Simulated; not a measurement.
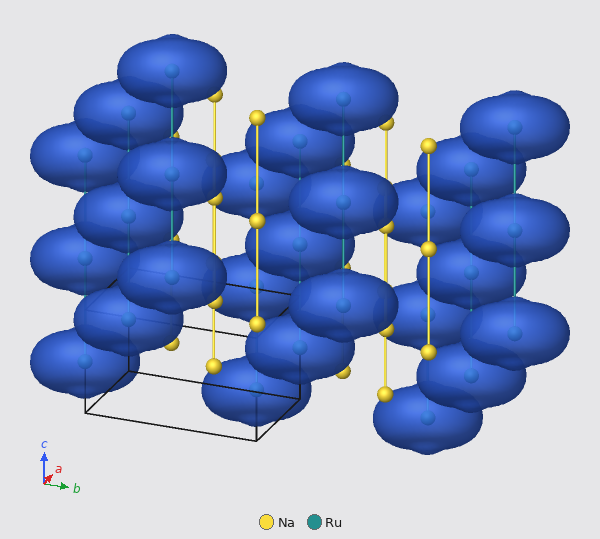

Figure. Na2Ru. Isosurfaces of the spin density (up minus down) at +0.02 (blue) and −0.02 e/Å³ (red), seen at an oblique angle. Sticks mark near contacts.

Space group P6/mmm; a structure generated by program, which may or may not match a known phase; spin-polarised.

All numbers below come from DFT PBE, scalar-relativistic, plane waves, PAW.

Core electrons are frozen (PAW), and the valence fields are smoothed inside the atomic spheres.

Q: Where is the spin, and how is it ordered?

A: The largest spin moments sit on Ru: +0.4 μB in one cell of 3 atoms: parallel main moments, as the calculation's own cell holds one site of this kind. The cell of the calculation (3 atoms) carries 0.5 μB of net spin moment. Only one sign reaches the isovalue.

The PBE cell relaxation behind this (3 atoms in its input) took 1.7 min (wall time) on one thread of Intel Xeon 6975P-C (Granite Rapids), with a peak memory of 0.66 GiB. The host was shared, so the time is rough. The program was a development build.
